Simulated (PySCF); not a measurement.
# C₂H₇ClOSi: NMR shifts and electronic excitations at several levels of theory

Aim: compute the NMR shifts and electronic excitations of C₂H₇ClOSi (`CCO[SiH2]Cl`) at several levels, and see how far they spread and what each costs.

The runs use PySCF 2.14.0, with density-fitted response routines of our own; the level of theory stands in each step. All values are computed, except where a source is named. Atoms are numbered from 0 throughout.

## 1. The starting structure

12 atoms, charge 0, multiplicity 1; geometry from: GFN2-xTB. The atoms were then displaced at random by about 0.01 Å, so the start is not that level's minimum.

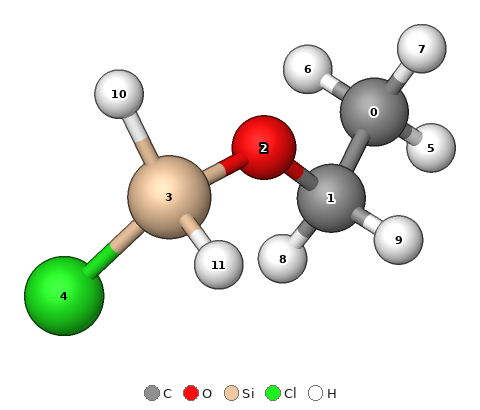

As it starts; carbon grey, oxygen red, silicon light orange, chlorine green, hydrogen white, atoms numbered; sticks join atoms by distance.

## 2. Relaxing the molecule at PBE0-D3(BJ)/def2-SVP

The job: settings as JSON, then the geometry in Å.

```
{"job": {"xc": "PBE0", "basis": "def2-SVP", "d3": "d3bj", "grid": 1, "shake": 0.01, "kind": "geom"}, "charge": 0, "multiplicity": 1}
C     -1.855150    -0.020450     0.394730
C     -0.599760    -0.376480    -0.337330
O      0.406860     0.520330     0.018170
Si     2.061590     0.460030    -0.125170
Cl     2.727220    -1.304380     0.579210
H     -2.680160    -0.665080     0.098960
H     -1.716300    -0.059570     1.465560
H     -2.142510     1.029550     0.133820
H     -0.298150    -1.389620    -0.057170
H     -0.743290    -0.323230    -1.410660
H      2.400170     1.566900     0.734380
H      2.479180     0.533730    -1.503520
```

Started as:

```bash
$ OMP_NUM_THREADS=1 python probes_run.py task.json out
```

The driver reads the jobs from task.json and runs them one after another.

Log:

```text
step   0  E = -904.61925113  max force = 0.037336
step   1  E = -904.62568249  max force = 0.008505
step   2  E = -904.62600388  max force = 0.004299
step   3  E = -904.62612859  max force = 0.001759
step   4  E = -904.62618006  max force = 0.001416
step   5  E = -904.62623497  max force = 0.002192
step   6  E = -904.62626594  max force = 0.001475
step   7  E = -904.62628321  max force = 0.000668
step   8  E = -904.62628757  max force = 0.000289
optimisation converged
```

Wall time 37 s (1 thread of Arm Neoverse V2, shared host); peak memory 0.45 GiB.

The steps of the relaxation:

```csv
step,energy from step 0 (eV),largest force component (eV/Å)
0,0.0000,1.9199
1,-0.1750,0.4373
2,-0.1838,0.2211
3,-0.1871,0.0905
4,-0.1885,0.0728
5,-0.1900,0.1127
6,-0.1909,0.0758
7,-0.1914,0.0343
8,-0.1915,0.0149
```

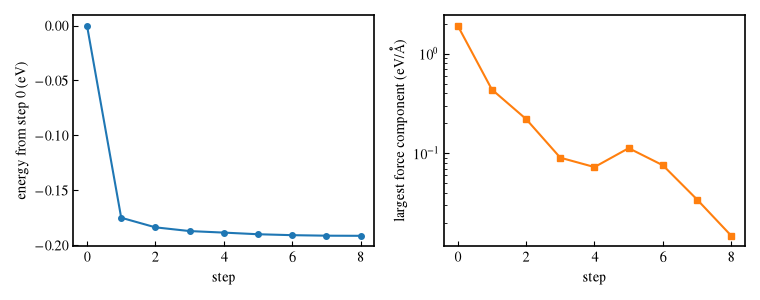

Energy and force, step by step.

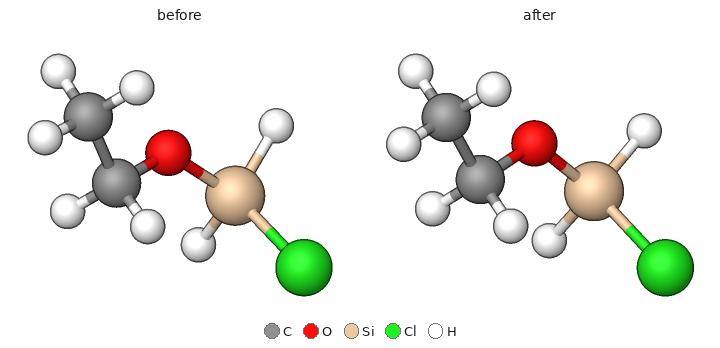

The geometry before (left) and after (right).

Close pairs (by a distance rule), those that changed most:

```
   bond  before (Å)  after (Å)  change (Å)
Si3–Cl4       2.013      2.073      +0.060
Si3–H11       1.442      1.490      +0.048
Si3–H10       1.442      1.481      +0.039
  C1–H9       1.084      1.107      +0.022
  C1–O2       1.394      1.414      +0.020
  C0–H6       1.081      1.100      +0.019
  C0–H7       1.119      1.100      -0.019
 O2–Si3       1.662      1.648      -0.014
```

The end geometry stands in the next job.

| at the end point | value |
| --- | --- |
| point group (found at 0.08 Å tolerance) | C1 |
| rotational constants (GHz, main isotopes) | 6.376, 1.507, 1.293 |
| dipole moment (D) | 1.45 |

## 3. Shielding tensors: PBE0/6-31G*

The job: settings as JSON, then the geometry in Å.

```
{"job": {"kind": "nmr", "xc": "PBE0", "basis": "6-31G*", "pop": true}, "charge": 0, "multiplicity": 1}
C     -0.111217    -0.851621     0.660091
C      1.218734    -1.133779     0.005600
O      2.177943    -0.207514     0.476896
Si     3.797520    -0.291192     0.185476
Cl     4.538671    -2.104610     0.862784
H     -0.875509    -1.557940     0.302983
H     -0.028924    -0.948337     1.752735
H     -0.445285     0.171059     0.431040
H      1.548721    -2.163948     0.232991
H      1.132737    -1.055017    -1.094755
H      4.429762     0.810245     0.947415
H      4.100952    -0.225900    -1.271447
```

Level: GIAO PBE0/6-31G* NMR shielding, non-relativistic, gas phase.

Log:

```text
coarse grid: 10848 points
cycle   1  E = -904.8873595587  dE =  3.578e-01  |g| = 6.570e-01  |ddm| = 2.959e+00
cycle   2  E = -904.7553318160  dE =  1.320e-01  |g| = 1.051e+00  |ddm| = 1.528e+00
cycle   3  E = -904.9765358701  dE = -2.212e-01  |g| = 1.062e-01  |ddm| = 1.013e+00
cycle   4  E = -904.9790409875  dE = -2.505e-03  |g| = 3.078e-02  |ddm| = 1.394e-01
cycle   5  E = -904.9792990260  dE = -2.580e-04  |g| = 4.335e-03  |ddm| = 3.721e-02
cycle   6  E = -904.9793033060  dE = -4.280e-06  |g| = 1.163e-03  |ddm| = 5.211e-03
final grid: 94904 points
cycle   7  E = -904.9259287587  dE = -9.203e-06  |g| = 8.771e-03  |ddm| = 1.485e-02
cycle   8  E = -904.9259161726  dE =  1.259e-05  |g| = 1.199e-02  |ddm| = 1.512e-02
cycle   9  E = -904.9259456291  dE = -2.946e-05  |g| = 1.277e-03  |ddm| = 8.900e-03
cycle  10  E = -904.9259459886  dE = -3.595e-07  |g| = 1.031e-04  |ddm| = 1.203e-03
cycle  11  E = -904.9259459909  dE = -2.285e-09  |g| = 2.505e-05  |ddm| = 1.209e-04
cycle  12  E = -904.9259459911  dE = -1.439e-10  |g| = 9.159e-06  |ddm| = 3.651e-05
converged SCF energy = -904.9259459911

GIAO shielding tensors (ppm)
atom      isotropic    diamagn.    paramagn.     s11        s22        s33       span
  0 C      175.864     249.178     -73.313    160.165    174.827    192.601     32.435
  1 C      137.035     241.874    -104.839    109.675    124.553    176.878     67.202
  2 O      274.099     393.656    -119.558    217.258    287.848    317.189     99.931
  3 Si     410.453     878.964    -468.510    383.548    396.798    451.013     67.465
  4 Cl     945.591    1146.308    -200.717    809.991   1006.450   1020.330    210.339
  5 H       31.054      30.184       0.870     27.276     28.540     37.347     10.071
  6 H       30.598      29.960       0.638     26.814     29.411     35.570      8.756
  7 H       30.580      30.546       0.035     26.963     28.890     35.887      8.924
  8 H       28.031      29.717      -1.686     22.049     30.469     31.575      9.526
  9 H       28.271      30.019      -1.748     23.326     28.606     32.882      9.556
 10 H       26.527      27.300      -0.774     22.548     24.727     32.304      9.756
 11 H       26.373      27.376      -1.003     22.426     24.803     31.891      9.465
```

It took 6.8 s on 1 thread of Arm Neoverse V2, shared host; peak memory 0.5 GiB.

Shifts follow as δ = σ(reference) − σ, with reference shieldings (ppm) from runs at the same level and on the same kind of geometry: 1H TMS 31.96, 13C TMS 194.1, 29Si TMS 418.1, 17O H2O 324.2, 35Cl HCl 930. The references are single molecules in the gas phase, so shifts against H2O, NH3, PH3, H3PO4 or CFCl3 are not on the usual liquid scales and can be off by tens of ppm. Atoms listed in one row are averaged.

| atoms | environment | σ (ppm) | δ (ppm) |
| --- | --- | --- | --- |
| C1 | sp3 CH2 bonded to O | 137.0 | 57.1 |
| C0 | methyl carbon | 175.9 | 18.3 |
| H10, H11 | hydrogen on a silicon bonded to Cl, O | 26.45 | 5.51 |
| H8, H9 | hydrogen on an sp3 CH2 bonded to O | 28.15 | 3.81 |
| H5, H6, H7 | hydrogen on a methyl carbon | 30.74 | 1.22 |
| O2 | oxygen bonded to C, Si | 274.1 | 50.1 |
| Si3 | silicon bonded to Cl, O, 2 H | 410.5 | 7.6 |
| Cl4 | chlorine bonded to Si | 946 | -16 |

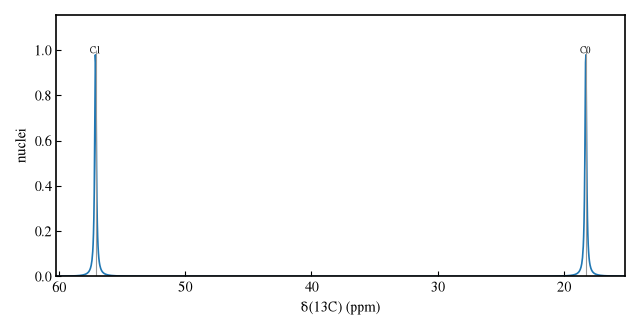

13C lines at the computed shifts, without couplings. Lines are broadened to a width of 0.16 ppm (Lorentzian).

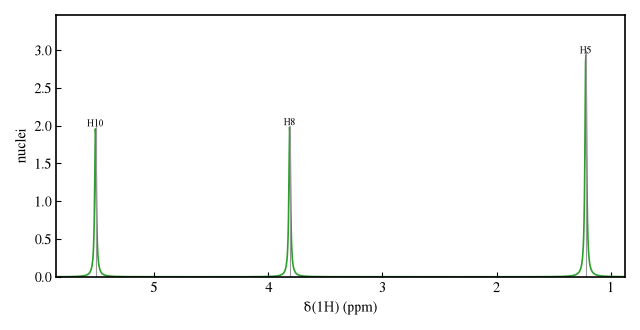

1H lines at the computed shifts, without couplings. Lines are broadened to a width of 0.02 ppm (Lorentzian).

Charges from the same density, by scheme (e):

```
atoms  Mulliken    IAO  Hirshfeld  ESP fit
   C0     -0.54  -0.42      -0.10    -0.48
   C1     -0.07  -0.04       0.03     0.33
   O2     -0.56  -0.63      -0.23    -0.36
  Si3      0.70   0.99       0.39     0.35
  Cl4     -0.30  -0.34      -0.16    -0.20
```

Hirshfeld charges:

```
atom  value (e)
  C0      -0.10
  C1       0.03
  O2      -0.23
 Si3       0.39
 Cl4      -0.16
  H5       0.04
  H6       0.04
  H7       0.04
  H8       0.03
  H9       0.04
 H10      -0.06
 H11      -0.07
```

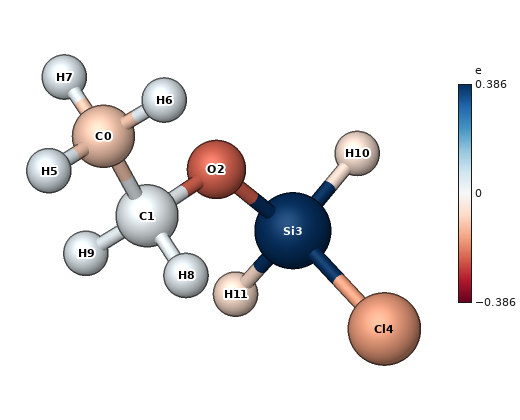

Hirshfeld charges, as colours on the atoms.

Mayer bond orders: C0–C1 1.01, C1–O2 0.87, O2–Si3 1.05, Si3–Cl4 0.96.

## 4. Nuclear shieldings: PBE0/6-311+G(2d,p)

Settings changed since step 3:

```diff
@@ -1,2 +1,2 @@
-{"job": {"kind": "nmr", "xc": "PBE0", "basis": "6-31G*", "pop": true}, "charge": 0, "multiplicity": 1}
+{"job": {"kind": "nmr", "xc": "PBE0", "basis": "6-311+G(2d,p)", "pop": true}, "charge": 0, "multiplicity": 1}
 C     -0.111217    -0.851621     0.660091
```

Method: GIAO PBE0/6-311+G(2d,p) NMR shielding, non-relativistic, gas phase.

Log:

```text
coarse grid: 10848 points
cycle   1  E = -904.9368770737  dE =  3.213e-01  |g| = 6.979e-01  |ddm| = 2.692e+00
cycle   2  E = -904.7769015971  dE =  1.600e-01  |g| = 1.151e+00  |ddm| = 1.326e+00
cycle   3  E = -905.0245568703  dE = -2.477e-01  |g| = 1.228e-01  |ddm| = 9.522e-01
cycle   4  E = -905.0272677462  dE = -2.711e-03  |g| = 4.649e-02  |ddm| = 1.284e-01
cycle   5  E = -905.0277608785  dE = -4.931e-04  |g| = 6.349e-03  |ddm| = 4.630e-02
cycle   6  E = -905.0277697083  dE = -8.830e-06  |g| = 1.919e-03  |ddm| = 8.780e-03
final grid: 94904 points
cycle   7  E = -905.0414334982  dE = -3.298e-05  |g| = 1.041e-02  |ddm| = 2.779e-02
cycle   8  E = -905.0414112765  dE =  2.222e-05  |g| = 1.512e-02  |ddm| = 1.464e-02
cycle   9  E = -905.0414534676  dE = -4.219e-05  |g| = 1.611e-03  |ddm| = 9.326e-03
cycle  10  E = -905.0414539935  dE = -5.259e-07  |g| = 2.199e-04  |ddm| = 1.276e-03
cycle  11  E = -905.0414540049  dE = -1.138e-08  |g| = 3.580e-05  |ddm| = 2.187e-04
cycle  12  E = -905.0414540051  dE = -2.781e-10  |g| = 1.017e-05  |ddm| = 5.128e-05
converged SCF energy = -905.0414540051

GIAO shielding tensors (ppm)
atom      isotropic    diamagn.    paramagn.     s11        s22        s33       span
  0 C      168.117     248.743     -80.626    151.482    166.529    186.340     34.857
  1 C      126.689     241.482    -114.793     97.804    113.824    168.439     70.635
  2 O      260.173     397.181    -137.008    200.212    276.481    303.826    103.614
  3 Si     360.662     874.952    -514.290    334.146    346.757    401.083     66.937
  4 Cl     908.760    1144.829    -236.069    765.360    953.433   1007.488    242.127
  5 H       30.502      31.430      -0.928     26.801     27.692     37.013     10.211
  6 H       30.219      31.375      -1.156     26.556     28.928     35.174      8.619
  7 H       30.192      31.877      -1.685     26.716     28.366     35.492      8.776
  8 H       27.457      30.674      -3.216     21.645     29.966     30.761      9.115
  9 H       27.837      31.008      -3.171     23.124     27.900     32.488      9.365
 10 H       25.990      26.642      -0.651     22.092     24.329     31.550      9.458
 11 H       25.731      26.664      -0.933     21.898     24.279     31.017      9.119
```

Wall time 17 s (1 thread of Arm Neoverse V2, shared host); peak memory 0.88 GiB.

In short: δ C1 59.7, C0 18.3, O2 66.4, Si3 -16.2, H10 5.65, H8 3.86 ppm (means over like atoms).

## 5. NMR shieldings: PBE0/def2-SVP

Settings changed since step 4:

```diff
@@ -1,2 +1,2 @@
-{"job": {"kind": "nmr", "xc": "PBE0", "basis": "6-311+G(2d,p)", "pop": true}, "charge": 0, "multiplicity": 1}
+{"job": {"kind": "nmr", "xc": "PBE0", "basis": "def2-SVP", "pop": true}, "charge": 0, "multiplicity": 1}
 C     -0.111217    -0.851621     0.660091
```

Method: GIAO PBE0/def2-SVP NMR shielding, non-relativistic, gas phase.

Log:

```text
coarse grid: 10848 points
cycle   1  E = -904.4232686276  dE =  3.145e-01  |g| = 6.458e-01  |ddm| = 3.256e+00
cycle   2  E = -904.2963470858  dE =  1.269e-01  |g| = 1.033e+00  |ddm| = 1.558e+00
cycle   3  E = -904.5075295199  dE = -2.112e-01  |g| = 1.015e-01  |ddm| = 1.029e+00
cycle   4  E = -904.5096714231  dE = -2.142e-03  |g| = 3.219e-02  |ddm| = 1.375e-01
cycle   5  E = -904.5099426426  dE = -2.712e-04  |g| = 4.642e-03  |ddm| = 3.905e-02
cycle   6  E = -904.5099476853  dE = -5.043e-06  |g| = 1.086e-03  |ddm| = 5.461e-03
final grid: 94904 points
cycle   7  E = -904.6180058091  dE = -1.224e-05  |g| = 9.097e-03  |ddm| = 1.958e-02
cycle   8  E = -904.6179901832  dE =  1.563e-05  |g| = 1.286e-02  |ddm| = 1.630e-02
cycle   9  E = -904.6180232561  dE = -3.307e-05  |g| = 1.256e-03  |ddm| = 9.868e-03
cycle  10  E = -904.6180236161  dE = -3.600e-07  |g| = 1.091e-04  |ddm| = 1.271e-03
cycle  11  E = -904.6180236188  dE = -2.642e-09  |g| = 2.370e-05  |ddm| = 1.399e-04
cycle  12  E = -904.6180236189  dE = -1.357e-10  |g| = 7.409e-06  |ddm| = 3.844e-05
converged SCF energy = -904.6180236189

GIAO shielding tensors (ppm)
atom      isotropic    diamagn.    paramagn.     s11        s22        s33       span
  0 C      176.137     246.871     -70.734    160.786    175.190    192.435     31.649
  1 C      136.760     244.666    -107.906    108.970    124.003    177.306     68.335
  2 O      278.195     393.215    -115.020    218.332    293.758    322.495    104.163
  3 Si     425.564     878.169    -452.605    398.134    419.233    459.326     61.193
  4 Cl     958.703    1145.315    -186.612    830.828   1012.619   1032.663    201.835
  5 H       30.485      30.491      -0.005     26.610     27.696     37.150     10.540
  6 H       30.095      30.005       0.090     26.296     28.699     35.289      8.993
  7 H       30.056      32.241      -2.186     26.412     28.125     35.630      9.218
  8 H       27.600      29.786      -2.186     21.620     30.096     31.082      9.462
  9 H       27.888      32.126      -4.238     23.012     27.886     32.765      9.753
 10 H       26.116      27.191      -1.075     22.109     24.280     31.960      9.852
 11 H       25.918      27.520      -1.602     21.862     24.367     31.525      9.663
```

Run time: 8.1 s. Hardware: 1 thread of Arm Neoverse V2, shared host; peak memory 0.58 GiB.

Key values: δ C1 57.0, C0 17.6, O2 64.8, Si3 -18.4, H10 5.32, H8 3.60 ppm (means over like atoms).

## 6. NMR shieldings: PBE0/def2-TZVP

Settings changed since step 5:

```diff
@@ -1,2 +1,2 @@
-{"job": {"kind": "nmr", "xc": "PBE0", "basis": "def2-SVP", "pop": true}, "charge": 0, "multiplicity": 1}
+{"job": {"kind": "nmr", "xc": "PBE0", "basis": "def2-TZVP", "pop": true}, "charge": 0, "multiplicity": 1}
 C     -0.111217    -0.851621     0.660091
```

With the program's defaults for keys left out, this is: GIAO PBE0/def2-TZVP NMR shielding, non-relativistic, gas phase.

Log:

```text
coarse grid: 10848 points
cycle   1  E = -904.9736007338  dE =  3.332e-01  |g| = 6.940e-01  |ddm| = 2.445e+00
cycle   2  E = -904.8172817662  dE =  1.563e-01  |g| = 1.147e+00  |ddm| = 1.205e+00
cycle   3  E = -905.0616518130  dE = -2.444e-01  |g| = 1.158e-01  |ddm| = 8.437e-01
cycle   4  E = -905.0641163574  dE = -2.465e-03  |g| = 4.410e-02  |ddm| = 1.060e-01
cycle   5  E = -905.0645356569  dE = -4.193e-04  |g| = 6.504e-03  |ddm| = 3.349e-02
cycle   6  E = -905.0645446954  dE = -9.039e-06  |g| = 2.267e-03  |ddm| = 6.195e-03
final grid: 94904 points
cycle   7  E = -905.0605243756  dE = -3.520e-05  |g| = 1.031e-02  |ddm| = 2.989e-02
cycle   8  E = -905.0605039913  dE =  2.038e-05  |g| = 1.467e-02  |ddm| = 1.262e-02
cycle   9  E = -905.0605441149  dE = -4.012e-05  |g| = 1.589e-03  |ddm| = 8.046e-03
cycle  10  E = -905.0605446013  dE = -4.865e-07  |g| = 2.432e-04  |ddm| = 1.146e-03
cycle  11  E = -905.0605446152  dE = -1.383e-08  |g| = 3.559e-05  |ddm| = 1.855e-04
cycle  12  E = -905.0605446154  dE = -2.713e-10  |g| = 1.195e-05  |ddm| = 3.890e-05
converged SCF energy = -905.0605446154

GIAO shielding tensors (ppm)
atom      isotropic    diamagn.    paramagn.     s11        s22        s33       span
  0 C      167.712     246.220     -78.508    151.486    165.702    185.947     34.461
  1 C      125.336     241.621    -116.285     96.038    112.530    167.439     71.401
  2 O      259.251     387.775    -128.524    197.287    275.500    304.966    107.679
  3 Si     350.967     877.140    -526.173    324.616    335.684    392.603     67.987
  4 Cl     908.746    1146.015    -237.269    760.581    962.257   1003.401    242.820
  5 H       30.479      30.383       0.096     26.816     27.686     36.934     10.118
  6 H       30.218      30.106       0.113     26.589     28.926     35.141      8.552
  7 H       30.183      30.839      -0.656     26.732     28.348     35.468      8.736
  8 H       27.472      30.337      -2.865     21.780     29.929     30.707      8.927
  9 H       27.851      30.907      -3.056     23.243     27.916     32.393      9.151
 10 H       25.938      27.384      -1.446     22.081     24.286     31.448      9.367
 11 H       25.740      27.736      -1.996     21.943     24.300     30.976      9.033
```

Run time: 20 s. Hardware: 1 thread of Arm Neoverse V2, shared host; peak memory 0.95 GiB.

In short: δ C1 61.3, C0 18.9, O2 73.3, Si3 -19.4, H10 5.64, H8 3.82 ppm (means over like atoms).

## 7. NMR shieldings: PBE0/cc-pVDZ

Settings changed since step 6:

```diff
@@ -1,2 +1,2 @@
-{"job": {"kind": "nmr", "xc": "PBE0", "basis": "def2-TZVP", "pop": true}, "charge": 0, "multiplicity": 1}
+{"job": {"kind": "nmr", "xc": "PBE0", "basis": "cc-pVDZ", "pop": true}, "charge": 0, "multiplicity": 1}
 C     -0.111217    -0.851621     0.660091
```

With the program's defaults for keys left out, this is: GIAO PBE0/cc-pVDZ NMR shielding, non-relativistic, gas phase.

Log:

```text
coarse grid: 10848 points
cycle   1  E = -904.8669816223  dE =  3.967e-01  |g| = 6.541e-01  |ddm| = 5.871e+00
cycle   2  E = -904.7299900057  dE =  1.370e-01  |g| = 1.061e+00  |ddm| = 2.471e+00
cycle   3  E = -904.9537567055  dE = -2.238e-01  |g| = 1.062e-01  |ddm| = 1.440e+00
cycle   4  E = -904.9561899707  dE = -2.433e-03  |g| = 3.262e-02  |ddm| = 2.391e-01
cycle   5  E = -904.9564758730  dE = -2.859e-04  |g| = 4.845e-03  |ddm| = 7.323e-02
cycle   6  E = -904.9564816178  dE = -5.745e-06  |g| = 1.191e-03  |ddm| = 1.069e-02
final grid: 94904 points
cycle   7  E = -904.9723838165  dE = -8.849e-06  |g| = 8.818e-03  |ddm| = 4.132e-02
cycle   8  E = -904.9723707825  dE =  1.303e-05  |g| = 1.209e-02  |ddm| = 2.903e-02
cycle   9  E = -904.9724007184  dE = -2.994e-05  |g| = 1.301e-03  |ddm| = 1.610e-02
cycle  10  E = -904.9724010905  dE = -3.721e-07  |g| = 1.253e-04  |ddm| = 2.037e-03
cycle  11  E = -904.9724010941  dE = -3.595e-09  |g| = 2.379e-05  |ddm| = 2.923e-04
cycle  12  E = -904.9724010942  dE = -1.326e-10  |g| = 9.041e-06  |ddm| = 7.685e-05
converged SCF energy = -904.9724010942

GIAO shielding tensors (ppm)
atom      isotropic    diamagn.    paramagn.     s11        s22        s33       span
  0 C      177.511     246.589     -69.078    161.473    175.956    195.104     33.631
  1 C      137.522     245.322    -107.800    108.467    125.834    178.265     69.798
  2 O      275.990     386.421    -110.431    219.380    289.147    319.444    100.064
  3 Si     429.898     880.364    -450.466    403.412    421.340    464.942     61.530
  4 Cl     952.104    1146.539    -194.435    824.136   1007.701   1024.476    200.340
  5 H       30.325      30.226       0.099     26.571     27.584     36.820     10.249
  6 H       29.981      29.718       0.263     26.299     28.608     35.034      8.735
  7 H       29.956      32.054      -2.099     26.418     28.076     35.374      8.956
  8 H       27.296      29.757      -2.461     21.225     29.690     30.973      9.748
  9 H       27.678      31.895      -4.218     22.756     27.747     32.529      9.773
 10 H       26.043      27.469      -1.426     21.962     24.123     32.045     10.083
 11 H       25.882      27.627      -1.745     21.787     24.248     31.610      9.823
```

It took 8.5 s on 1 thread of Arm Neoverse V2, shared host; peak memory 0.65 GiB.

Key values: δ C1 59.2, C0 19.2, O2 67.3, Si3 -11.3, H10 5.33, H8 3.80 ppm (means over like atoms).

## 8. Shielding tensors: PBE0/cc-pVTZ

Settings changed since step 7:

```diff
@@ -1,2 +1,2 @@
-{"job": {"kind": "nmr", "xc": "PBE0", "basis": "cc-pVDZ", "pop": true}, "charge": 0, "multiplicity": 1}
+{"job": {"kind": "nmr", "xc": "PBE0", "basis": "cc-pVTZ", "pop": true}, "charge": 0, "multiplicity": 1}
 C     -0.111217    -0.851621     0.660091
```

With the program's defaults for keys left out, this is: GIAO PBE0/cc-pVTZ NMR shielding, non-relativistic, gas phase.

Log:

```text
coarse grid: 10848 points
cycle   1  E = -904.9651707878  dE =  3.422e-01  |g| = 6.949e-01  |ddm| = 6.278e+00
cycle   2  E = -904.8101876887  dE =  1.550e-01  |g| = 1.146e+00  |ddm| = 2.156e+00
cycle   3  E = -905.0537040501  dE = -2.435e-01  |g| = 1.163e-01  |ddm| = 1.342e+00
cycle   4  E = -905.0562315674  dE = -2.528e-03  |g| = 4.126e-02  |ddm| = 2.046e-01
cycle   5  E = -905.0566208323  dE = -3.893e-04  |g| = 6.625e-03  |ddm| = 6.725e-02
cycle   6  E = -905.0566309792  dE = -1.015e-05  |g| = 1.892e-03  |ddm| = 1.099e-02
cycle   7  E = -905.0566318159  dE = -8.366e-07  |g| = 3.829e-04  |ddm| = 3.047e-03
final grid: 94904 points
cycle   8  E = -905.0626045954  dE = -4.764e-05  |g| = 9.199e-03  |ddm| = 8.440e-02
cycle   9  E = -905.0625878652  dE =  1.673e-05  |g| = 1.339e-02  |ddm| = 2.743e-02
cycle  10  E = -905.0626199920  dE = -3.213e-05  |g| = 1.381e-03  |ddm| = 1.563e-02
cycle  11  E = -905.0626203745  dE = -3.826e-07  |g| = 2.217e-04  |ddm| = 2.145e-03
cycle  12  E = -905.0626203858  dE = -1.123e-08  |g| = 5.134e-05  |ddm| = 3.699e-04
cycle  13  E = -905.0626203863  dE = -5.734e-10  |g| = 1.355e-05  |ddm| = 9.146e-05
converged SCF energy = -905.0626203863

GIAO shielding tensors (ppm)
atom      isotropic    diamagn.    paramagn.     s11        s22        s33       span
  0 C      168.552     244.484     -75.932    152.112    166.716    186.827     34.716
  1 C      126.888     240.112    -113.224     97.545    114.367    168.753     71.207
  2 O      264.097     386.118    -122.021    202.898    280.139    309.253    106.355
  3 Si     372.230     883.644    -511.415    344.876    355.990    415.823     70.947
  4 Cl     928.284    1145.964    -217.680    789.761    978.845   1016.246    226.485
  5 H       30.276      30.322      -0.046     26.536     27.424     36.867     10.331
  6 H       30.015      30.001       0.014     26.336     28.661     35.048      8.713
  7 H       29.982      30.765      -0.783     26.484     28.086     35.377      8.893
  8 H       27.274      30.383      -3.109     21.500     29.771     30.552      9.052
  9 H       27.661      31.144      -3.483     22.979     27.696     32.309      9.330
 10 H       25.945      27.389      -1.445     22.005     24.248     31.581      9.577
 11 H       25.738      27.896      -2.158     21.829     24.264     31.120      9.291
```

It took 28 s on 1 thread of Arm Neoverse V2, shared host; peak memory 0.99 GiB.

In short: δ C1 60.4, C0 18.7, O2 70.7, Si3 -12.2, H10 5.45, H8 3.82 ppm (means over like atoms).

(Part 1 of 2 ends here.)
